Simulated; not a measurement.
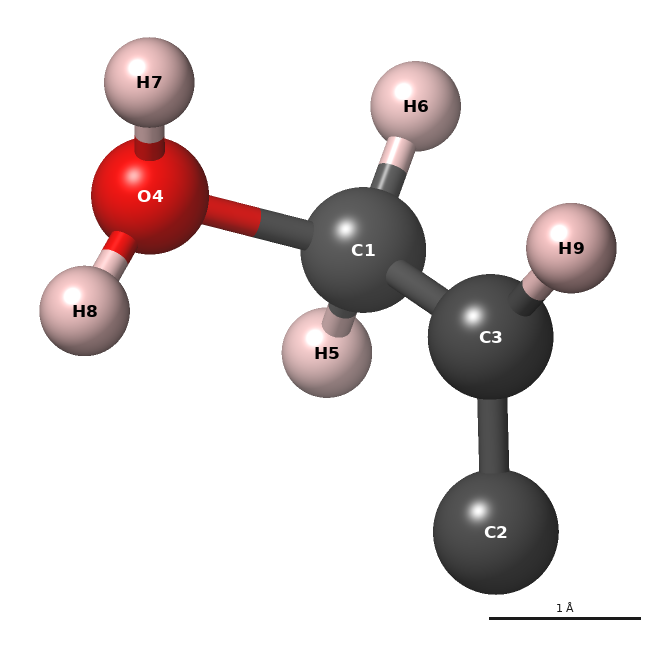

The atoms are numbered. Charge +1, singlet. The geometry was computed by an optimisation with PBE0-D4/def2-TZVP. No frequency run is at hand to confirm it as a minimum.

Give the bond lengths.

```
 bond  length (Å)
C1–C3       1.477
C1–O4       1.556
C1–H5       1.089
C1–H6       1.088
C2–C3       1.307
C3–H9       1.086
O4–H7       0.974
O4–H8       0.976
```

The PBE0-D4/def2-TZVP run behind this (9 atoms in its input) took 44 s on 2 threads of Arm Neoverse V1. The host was shared, so the time is rough. The program was a development build.
